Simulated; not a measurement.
## AlSi$_{16}$: geometry relaxation (part 2 of 2)

Continued. System: AlSi$_{16}$ (defect cell, 17 atoms in the cell). Method: DFT PBE-D3(BJ), scalar-relativistic, plane waves, PAW, PAW set soft_1, spin-polarised; cutoff 420 eV, 2×2×2 k-mesh, Fermi–Dirac smearing of 0.05 eV, collinear spins. It belongs to a series of runs on one base structure; here: start relaxed.

Geometry of the input (Å; fractional positions):
```
0.0000  5.4300  5.4300
5.4300  0.0000  5.4300
5.4300  5.4300  0.0000
Si 0.0000  0.0000  0.0000
Si 0.1250  0.1250  0.1250
Si -0.0000  0.0000  0.5000
Si 0.1250  0.1250  0.6250
Si -0.0000  0.5000  0.0000
Si 0.1250  0.6250  0.1250
Si -0.0000  0.5000  0.5000
Si 0.1250  0.6250  0.6250
Si 0.5000  -0.0000  0.0000
Si 0.6250  0.1250  0.1250
Si 0.5000  0.0000  0.5000
Si 0.6250  0.1250  0.6250
Si 0.5000  0.5000  0.0000
Si 0.6250  0.6250  0.1250
Si 0.5000  0.5000  0.5000
Si 0.6250  0.6250  0.6250
Al 0.5673  0.8097  0.8124
```

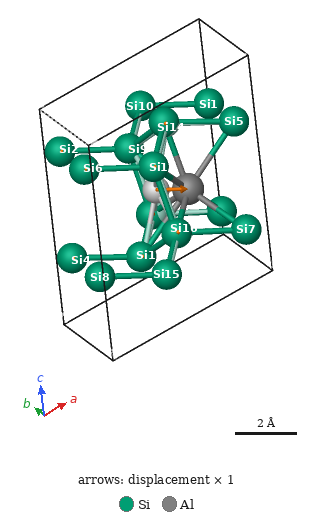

*Start (faint) and end (solid) with the displacements as orange arrows, at true length (ball-and-stick view of the cell of the calculation (origin shifted), seen slightly off an axis).*

The energy falls by 118 meV per atom in 9 geometry steps. Largest force component: 2.6 eV/Å at the start, 0.045 eV/Å at the end. The atom that moves furthest is Al17 (1.10 Å). By element the largest moves are Al 1.10 Å, Si 0.12 Å. The cell doesn't change. Among the contacts that change: Si8–Al17 3.497 → 2.431 Å, Si3–Al17 3.509 → 2.717 Å, Si5–Al17 3.497 → 2.717 Å, Si13–Al17 2.249 → 2.743 Å. New near contacts form: Si8–Al17 (3.50 → 2.43 Å). Among the angles that change: Si11–Al17–Si14 178.6° → 124.4°, Si9–Al17–Si16 178.4° → 124.4°, Si7–Si16–Al17 99.3° → 68.7°. (Atoms are counted from 1 in the order of the input.)

```
Magnetization: -0.0000 μB (33.5000 up, 33.5000 down)
Absolute magnetization: 0.0000 μB (∫|ρ↑−ρ↓|, with the PAW one-centre terms)
Spin contamination: 0.0000 ħ² per cell (⟨S²⟩ above its minimum at these occupations)
Per-site moments (μB) at R_I (Å): [(1.9619714245751447e-8, 0.9600292625576131), (-3.859397626361536e-8, 0.9600392899247436), (-5.0343628169195636e-8, 0.9697897076440836), (-3.677912836283073e-8, 0.9600595785165483), (-4.996196270791479e-8, 0.9697395786491361), (-3.769378067011823e-8, 0.9600292625576131), (-4.982393586345202e-8, 0.9697647468750048), (4.744051409116014e-7, 0.9371811755663764), (1.2241083732659897e-8, 0.9692188290939129), (1.1115134342564165e-7, 0.9602249594309464), (8.853476177685411e-9, 0.9692545837991916), (-1.386750821825996e-7, 0.9371070644347678), (9.43517800043273e-9, 0.9692011397148058), (-1.3972791058090368e-7, 0.9370946514649013), (1.3427281393935584e-8, 0.9370946514649013), (-1.3504578788741278e-7, 0.9371024442550263), (-3.051727274862907e-8, 1.002645460923834)]
Free energy (F): -10712.252778 eV
Harris-Foulkes:  -10712.252778 eV  (|F-HF|=1.22e-10)
[...]
Internal energy: -10712.224068 eV  (E = F + TS)
E sigma→0 (E₀):  -10712.238423 eV
Entropy (-TS):   -0.028710 eV (-1.689 meV/atom)
Fermi energy:    7.293205 eV
--- Per-component energies (eV) ---
  E_band       = 111.575949
  E_kinetic    = 687.188192
  E_local      = -366.939594  (includes V_loc(G=0)·N_el)
  E_nonlocal   = 375.897221
  E_hartree    = 122.261645
  E_xc         = -945.493080
  E_vxc        = -799.190196  (∫ρ·V_xc dr)
  E_paw        = -8655.531035  (= ΣΔE_a)
  E_vpaw       = -29.903549  (= ΣTr[D̂ρ^β])
  E_aug_tail   = 0.000596  (compensation charges beyond the density's cutoff)
  E_ewald      = -1923.996799
  E_disp       = -5.611215  (pairwise vdW)
  E_smearing   = -0.028710  (= −TS)
  E_closure    = 0.000000  (closes the sum)
  Σ components = -10712.252778   (vs F -10712.252778, Δ=0.00e0)
--- Forces (eV/Å), atoms counted from 1 ---
  atom   1  Si    -0.00119673     0.00015444     0.00171021
  atom   2  Si     0.00347922     0.00462826     0.00324954
  atom   3  Si     0.00509851    -0.00393283     0.03898911
  atom   4  Si    -0.00448804    -0.00350921     0.00403998
  atom   5  Si     0.00343339     0.03745808    -0.00400597
  atom   6  Si    -0.00331336     0.00424439    -0.00346475
  atom   7  Si    -0.03848734    -0.00339272    -0.00513042
  atom   8  Si    -0.02230125     0.02223099     0.02233551
  atom   9  Si    -0.01010556     0.01565056     0.01548373
  atom  10  Si     0.00647929    -0.00578447    -0.00680947
  atom  11  Si    -0.01514892     0.00933908     0.01510158
  atom  12  Si     0.04476237    -0.04509967     0.01845297
  atom  13  Si    -0.01572251     0.01584195     0.01049693
  atom  14  Si     0.04523882     0.01697826    -0.04508856
  atom  15  Si     0.00542271    -0.00510630    -0.00560138
  atom  16  Si    -0.01797881    -0.04524034    -0.04475286
  atom  17  Al     0.01483297    -0.01446506    -0.01501077
  max |Σ_I F_I| component: 4.78e-6 eV/Å
--- Relaxed structure (10 steps of the walk, 10 accepted, 0 SCFs on fresh bases) ---
  F+E_penalty+E_count = -10712.25277830 eV   max|allowed force component| = 4.524e-2 eV/Å
  atoms:
    - { symbol: Si, position: [-0.012475262791274519, 0.004081163297490343, 0.004255107400804427] }
    - { symbol: Si, position: [0.11197848256368796, 0.12746303518058644, 0.1276083435307881] }
    - { symbol: Si, position: [-0.009116622105044483, 0.004162478715343762, 0.502519333113334] }
    - { symbol: Si, position: [0.11196148966839849, 0.12746606267296157, 0.6330583667882839] }
    - { symbol: Si, position: [-0.009103107881008904, 0.5023590629083775, 0.0043430263761009835] }
    - { symbol: Si, position: [0.11198685776472317, 0.6328962080589882, 0.12760711539334801] }
    - { symbol: Si, position: [-0.009112263651990027, 0.5023819618103879, 0.5025084538509279] }
    - { symbol: Si, position: [0.12979939143236657, 0.6233211329886919, 0.6234996275439783] }
    - { symbol: Si, position: [0.4866763319708356, 0.005159807886813056, 0.00533764216692309] }
    - { symbol: Si, position: [0.6162633017581255, 0.12784390006327884, 0.12799756602399193] }
    - { symbol: Si, position: [0.4866732488313702, 0.0051665029172581756, 0.5029351398253494] }
    - { symbol: Si, position: [0.610274656327426, 0.14023469599295574, 0.6248028745587133] }
    - { symbol: Si, position: [0.4866778225312342, 0.5027717296988798, 0.005334838096773653] }
    - { symbol: Si, position: [0.6103137173003939, 0.6246167562632048, 0.1403959225407655] }
    - { symbol: Si, position: [0.49215117687744836, 0.5025469472883959, 0.5027037051454102] }
    - { symbol: Si, position: [0.6102871539521564, 0.6246266497210442, 0.6247985975281278] }
    - { symbol: Al, position: [0.7420658254511517, 0.7525814045353435, 0.7527243401163806] }
```

**Trajectory as extended XYZ (Å, eV, eV/Å), 10 frames, from step=1 to step=10**
```
17
Lattice="0.0000 5.4300 5.4300 5.4300 0.0000 5.4300 5.4300 5.4300 0.0000" Properties=species:S:1:pos:R:3:forces:R:3 step=1 energy=-10710.23857
Si    0.0000    0.0000    0.0000   -0.1754   0.1758   0.1752
Si    1.3575    1.3575    1.3575    0.0341  -0.1108  -0.1092
Si    2.7150    2.7150    0.0000   -0.1152   0.1142   0.0327
Si    4.0725    4.0725    1.3575    0.1100  -0.0309  -0.1095
Si    2.7150    0.0000    2.7150   -0.1151   0.0378   0.1157
Si    4.0725    1.3575    4.0725    0.1096  -0.1107  -0.0357
Si    5.4300    2.7150    2.7150   -0.0344   0.1142   0.1157
Si    6.7875    4.0725    4.0725    0.1840  -0.1835  -0.1843
Si    0.0000    2.7150    2.7150    2.4901   0.3400   0.3616
Si    1.3575    4.0725    4.0725   -0.3092   0.3121   0.3078
Si    2.7150    5.4300    2.7150   -0.3153  -2.3690   0.3222
Si    4.0725    6.7875    4.0725    0.3882  -0.4027   2.4528
Si    2.7150    2.7150    5.4300   -0.3746   0.3599  -2.5522
Si    4.0725    4.0725    6.7875    0.4547   2.6432  -0.4471
Si    5.4300    5.4300    5.4300    0.3128  -0.3100  -0.3142
Si    6.7875    6.7875    6.7875   -2.5140  -0.4243  -0.4022
Al    8.8081    7.4919    7.4770   -0.1302  -0.1553   0.2708
17
Lattice="0.0000 5.4300 5.4300 5.4300 0.0000 5.4300 5.4300 5.4300 0.0000" Properties=species:S:1:pos:R:3:forces:R:3 step=2 energy=-10711.18323
Si   -0.0671    0.0675    0.0669   -0.1199   0.1205   0.1197
Si    1.3711    1.3667    1.3661   -0.0735   0.0333   0.0330
Si    2.7245    2.7059    0.0143    0.0268  -0.0268  -0.0751
Si    4.0636    4.0595    1.3662   -0.0332   0.0728   0.0331
Si    2.7243    0.0154    2.7055    0.0268  -0.0762  -0.0268
Si    4.0638    1.3666    4.0586   -0.0330   0.0333   0.0738
Si    5.4153    2.7059    2.7054    0.0754  -0.0268  -0.0268
Si    6.8580    4.0025    4.0018    0.1421  -0.1415  -0.1423
Si    0.0668    2.7391    2.7401    1.0314   0.2554   0.2603
Si    1.2767    4.1537    4.1531    0.0347  -0.0350  -0.0345
Si    2.6906    5.3638    2.7397   -0.2430  -0.9813   0.2446
Si    4.0985    6.7607    4.1429    0.2983  -0.3020   1.0120
Si    2.6901    2.7392    5.3629   -0.2665   0.2632  -1.0566
Si    4.0992    4.1441    6.7612    0.3251   1.0878  -0.3232
Si    5.5146    5.3459    5.3452   -0.0429   0.0423   0.0432
Si    6.7167    6.7605    6.7616   -1.0368  -0.3108  -0.3052
Al    8.8014    7.4950    7.4855   -0.1118  -0.0081   0.1711
17
Lattice="0.0000 5.4300 5.4300 5.4300 0.0000 5.4300 5.4300 5.4300 0.0000" Properties=species:S:1:pos:R:3:forces:R:3 step=3 energy=-10711.49055
Si   -0.1426    0.1432    0.1423   -0.0995   0.0992   0.0997
Si    1.3696    1.3992    1.3983   -0.0026  -0.0212  -0.0218
Si    2.7587    2.6719    0.0140   -0.0381   0.0386  -0.0121
Si    4.0312    4.0612    1.3985    0.0215   0.0016  -0.0218
Si    2.7583    0.0153    2.6714   -0.0382  -0.0135   0.0380
Si    4.0315    1.3991    4.0600    0.0216  -0.0212   0.0030
Si    5.4156    2.6720    2.6712    0.0126   0.0386   0.0379
Si    6.9421    3.9184    3.9176    0.1541  -0.1544  -0.1539
Si    0.1138    2.7857    2.7869    0.0114   0.0448   0.0408
Si    1.2031    4.2277    4.2265    0.0423  -0.0433  -0.0419
Si    2.6440    5.3177    2.7864   -0.0399  -0.0059   0.0384
Si    4.1492    6.7099    4.1965    0.1092  -0.1064   0.0092
Si    2.6432    2.7860    5.3156   -0.0435   0.0460  -0.0147
Si    4.1501    4.1987    6.7104    0.1144   0.0191  -0.1157
Si    5.5961    5.2647    5.2635   -0.0616   0.0605   0.0622
Si    6.6628    6.7096    6.7109   -0.0121  -0.1080  -0.1121
Al    8.7813    7.5120    7.5071   -0.1518   0.1256   0.1647
17
Lattice="0.0000 5.4300 5.4300 5.4300 0.0000 5.4300 5.4300 5.4300 0.0000" Properties=species:S:1:pos:R:3:forces:R:3 step=4 energy=-10711.61056
Si   -0.2109    0.2115    0.2105    0.1008  -0.1012  -0.1005
Si    1.3650    1.4300    1.4292    0.0641  -0.0003  -0.0001
Si    2.7984    2.6320    0.0130   -0.0747   0.0746   0.0789
Si    4.0008    4.0653    1.4289    0.0003  -0.0636  -0.0002
Si    2.7986    0.0141    2.6313   -0.0737   0.0794   0.0737
Si    4.0004    1.4301    4.0649    0.0001  -0.0002  -0.0644
Si    5.4167    2.6319    2.6314   -0.0791   0.0743   0.0744
Si    7.0576    3.8031    3.8020    0.0746  -0.0759  -0.0741
Si    0.1020    2.8246    2.8243   -0.2219  -0.1827  -0.1907
Si    1.1499    4.2811    4.2795   -0.0434   0.0442   0.0431
Si    2.6062    5.3288    2.8237    0.1809   0.2050  -0.1835
Si    4.2095    6.6504    4.2190    0.0469  -0.0417  -0.2222
Si    2.6053    2.8249    5.3275    0.1918  -0.1862   0.2308
Si    4.2105    4.2214    6.6496    0.0322  -0.2506  -0.0350
Si    5.6916    5.1695    5.1678   -0.0602   0.0611   0.0597
Si    6.6403    6.6501    6.6502    0.2312  -0.0369  -0.0448
Al    8.6661    7.6232    7.6242   -0.3699   0.4007   0.3548
17
Lattice="0.0000 5.4300 5.4300 5.4300 0.0000 5.4300 5.4300 5.4300 0.0000" Properties=species:S:1:pos:R:3:forces:R:3 step=5 energy=-10711.74941
Si   -0.2039    0.2045    0.2035    0.1899  -0.1901  -0.1898
Si    1.3679    1.4274    1.4266    0.0616   0.0018   0.0019
Si    2.8053    2.6250    0.0123   -0.0562   0.0564   0.1456
Si    4.0035    4.0623    1.4263   -0.0021  -0.0610   0.0021
Si    2.8056    0.0132    2.6242   -0.0567   0.1466   0.0566
Si    4.0030    1.4275    4.0620   -0.0018   0.0018  -0.0619
Si    5.4174    2.6249    2.6244   -0.1459   0.0565   0.0562
Si    7.0812    3.7795    3.7785   -0.2034   0.2031   0.2036
Si    0.0854    2.8157    2.8148   -0.1853  -0.1700  -0.1718
Si    1.1593    4.2716    4.2702   -0.0113   0.0117   0.0112
Si    2.6153    5.3450    2.8144    0.1686   0.1804  -0.1692
Si    4.2227    6.6377    4.2149    0.0750  -0.0732  -0.2124
Si    2.6147    2.8159    5.3444    0.1727  -0.1713   0.1881
Si    4.2231    4.2163    6.6367    0.0679  -0.2227  -0.0690
Si    5.7092    5.1516    5.1504   -0.0570   0.0580   0.0565
Si    6.6447    6.6376    6.6370    0.2156  -0.0709  -0.0736
Al    8.5537    7.7362    7.7364   -0.2316   0.2428   0.2260
17
Lattice="0.0000 5.4300 5.4300 5.4300 0.0000 5.4300 5.4300 5.4300 0.0000" Properties=species:S:1:pos:R:3:forces:R:3 step=6 energy=-10711.89570
Si   -0.1554    0.1561    0.1550    0.1466  -0.1464  -0.1467
Si    1.3716    1.4108    1.4099   -0.0410  -0.0636  -0.0634
Si    2.8002    2.6303    0.0161   -0.0142   0.0136   0.0436
Si    4.0201    4.0587    1.4096    0.0639   0.0415  -0.0638
Si    2.8002    0.0172    2.6296   -0.0132   0.0430   0.0134
Si    4.0197    1.4109    4.0582    0.0632  -0.0634   0.0408
Si    5.4136    2.6303    2.6296   -0.0434   0.0133   0.0141
Si    7.0454    3.8152    3.8142   -0.4594   0.4603   0.4589
Si    0.0663    2.7860    2.7849   -0.1269  -0.0632  -0.0664
Si    1.2004    4.2306    4.2291    0.0636  -0.0639  -0.0635
Si    2.6451    5.3643    2.7845    0.0618   0.1173  -0.0629
Si    4.2203    6.6404    4.1973    0.0253  -0.0225  -0.1937
Si    2.6446    2.7862    5.3633    0.0671  -0.0649   0.1318
Si    4.2201    4.1986    6.6396    0.0154  -0.2074  -0.0168
Si    5.6899    5.1708    5.1698   -0.0770   0.0761   0.0774
Si    6.6623    6.6404    6.6395    0.1981  -0.0192  -0.0234
Al    8.4438    7.8451    7.8468    0.0700  -0.0507  -0.0795
17
Lattice="0.0000 5.4300 5.4300 5.4300 0.0000 5.4300 5.4300 5.4300 0.0000" Properties=species:S:1:pos:R:3:forces:R:3 step=7 energy=-10712.12131
Si   -0.0711    0.0718    0.0707    0.0845  -0.0848  -0.0844
Si    1.3785    1.3688    1.3678   -0.0695  -0.0903  -0.0909
Si    2.7804    2.6501   -0.0006    0.0069  -0.0068  -0.0418
Si    4.0621    4.0519    1.3676    0.0905   0.0699  -0.0907
Si    2.7802    0.0007    2.6496    0.0062  -0.0422  -0.0063
Si    4.0617    1.3690    4.0513    0.0908  -0.0905   0.0694
Si    5.4302    2.6502    2.6494    0.0419  -0.0065  -0.0068
Si    6.9300    3.9307    3.9297   -0.2918   0.2917   0.2918
Si    0.0625    2.7392    2.7381   -0.1233  -0.0397  -0.0411
Si    1.2788    4.1521    4.1507    0.0004  -0.0003  -0.0003
Si    2.6918    5.3680    2.7378    0.0395   0.1200  -0.0400
Si    4.1935    6.6673    4.1481    0.0081  -0.0076  -0.0967
Si    2.6914    2.7393    5.3672    0.0412  -0.0402   0.1249
Si    4.1926    4.1493    6.6670    0.0058  -0.1032  -0.0061
Si    5.6023    5.2579    5.2575   -0.0510   0.0506   0.0512
Si    6.7115    6.6676    6.6664    0.0988  -0.0069  -0.0076
Al    8.3316    7.9578    7.9586    0.0209  -0.0132  -0.0246
17
Lattice="0.0000 5.4300 5.4300 5.4300 0.0000 5.4300 5.4300 5.4300 0.0000" Properties=species:S:1:pos:R:3:forces:R:3 step=8 energy=-10712.24494
Si    0.0111   -0.0105   -0.0115    0.0182  -0.0179  -0.0183
Si    1.3818    1.3217    1.3209   -0.0179  -0.0225  -0.0221
Si    2.7614    2.6692   -0.0195   -0.0008   0.0003  -0.0160
Si    4.1089    4.0489    1.3208    0.0225   0.0181  -0.0224
Si    2.7612   -0.0189    2.6685    0.0000  -0.0152   0.0002
Si    4.1088    1.3217    4.0479    0.0221  -0.0224   0.0179
Si    5.4493    2.6692    2.6683    0.0158   0.0001   0.0007
Si    6.8145    4.0459    4.0453   -0.0320   0.0322   0.0319
Si    0.0550    2.6928    2.6918   -0.0248  -0.0158  -0.0162
Si    1.3556    4.0752    4.0740    0.0057  -0.0059  -0.0056
Si    2.7380    5.3758    2.6917    0.0156   0.0239  -0.0157
Si    4.1688    6.6919    4.0982   -0.0157   0.0159  -0.0422
Si    2.7379    2.6928    5.3747    0.0163  -0.0161   0.0252
Si    4.1685    4.0991    6.6911   -0.0168  -0.0433   0.0166
Si    5.5056    5.3549    5.3541   -0.0455   0.0451   0.0457
Si    6.7615    6.6920    6.6909    0.0426   0.0163   0.0159
Al    8.2201    8.0702    8.0698   -0.0051   0.0071   0.0041
17
Lattice="0.0000 5.4300 5.4300 5.4300 0.0000 5.4300 5.4300 5.4300 0.0000" Properties=species:S:1:pos:R:3:forces:R:3 step=9 energy=-10712.24494
Si    0.0111   -0.0105   -0.0115    0.0181  -0.0179  -0.0182
Si    1.3818    1.3217    1.3209   -0.0178  -0.0224  -0.0219
Si    2.7614    2.6692   -0.0195   -0.0007   0.0003  -0.0157
Si    4.1089    4.0489    1.3208    0.0223   0.0180  -0.0222
Si    2.7612   -0.0189    2.6685    0.0001  -0.0149   0.0001
Si    4.1088    1.3217    4.0479    0.0219  -0.0222   0.0177
Si    5.4493    2.6692    2.6683    0.0154   0.0000   0.0007
Si    6.8145    4.0459    4.0453   -0.0322   0.0324   0.0321
Si    0.0550    2.6928    2.6918   -0.0246  -0.0159  -0.0162
Si    1.3556    4.0752    4.0740    0.0058  -0.0060  -0.0057
Si    2.7380    5.3758    2.6917    0.0156   0.0237  -0.0157
Si    4.1688    6.6919    4.0982   -0.0156   0.0158  -0.0421
Si    2.7379    2.6928    5.3747    0.0164  -0.0161   0.0250
Si    4.1685    4.0991    6.6911   -0.0167  -0.0432   0.0165
Si    5.5056    5.3549    5.3541   -0.0456   0.0452   0.0458
Si    6.7615    6.6920    6.6909    0.0425   0.0162   0.0158
Al    8.2201    8.0702    8.0698   -0.0050   0.0070   0.0040
17
Lattice="0.0000 5.4300 5.4300 5.4300 0.0000 5.4300 5.4300 5.4300 0.0000" Properties=species:S:1:pos:R:3:forces:R:3 step=10 energy=-10712.25278
Si    0.0453   -0.0446   -0.0456   -0.0012   0.0002   0.0017
Si    1.3850    1.3010    1.3002    0.0035   0.0046   0.0032
Si    2.7513    2.6792   -0.0269    0.0051  -0.0039   0.0390
Si    4.1296    4.0455    1.3001   -0.0045  -0.0035   0.0040
Si    2.7514   -0.0258    2.6784    0.0034   0.0375  -0.0040
Si    4.1295    1.3010    4.0447   -0.0033   0.0042  -0.0035
Si    5.4566    2.6791    2.6785   -0.0385  -0.0034  -0.0051
Si    6.7702    4.0904    4.0894   -0.0223   0.0222   0.0223
Si    0.0570    2.6716    2.6707   -0.0101   0.0157   0.0155
Si    1.3892    4.0413    4.0405    0.0065  -0.0058  -0.0068
Si    2.7590    5.3736    2.6707   -0.0151   0.0093   0.0151
Si    4.1542    6.7065    4.0753    0.0448  -0.0451   0.0185
Si    2.7590    2.6716    5.3727   -0.0157   0.0158   0.0105
Si    4.1540    4.0764    6.7057    0.0452   0.0170  -0.0451
Si    5.4585    5.4021    5.4012    0.0054  -0.0051  -0.0056
Si    6.7844    6.7065    6.7056   -0.0180  -0.0452  -0.0448
Al    8.1738    8.1167    8.1159    0.0148  -0.0145  -0.0150
```

**Results in brief**

```json
{"quantity": "outcome", "value": "converged"}
{"quantity": "electrons treated", "value": "67"}
{"quantity": "free energy", "value": "−10712.2528 eV"}
{"quantity": "Fermi energy", "value": "7.293 eV"}
{"quantity": "net moment of the cell", "value": "0.00 μB"}
{"quantity": "integrated absolute moment", "value": "0.00 μB"}
{"quantity": "final volume", "value": "320.21 Å³"}
{"quantity": "largest force (length of the vector) at the end", "value": "0.066 eV/Å"}
{"quantity": "hardware", "value": "1 thread of Intel Xeon (Granite Rapids), 32 GiB of memory available, shared host"}
{"quantity": "wall time", "value": "79 s"}
{"quantity": "peak memory", "value": "0.71 GiB"}
```

Warnings of the run: starting moments were lost or changed. The k-point mesh may be coarse for a cell of this size, so the results may not be converged.
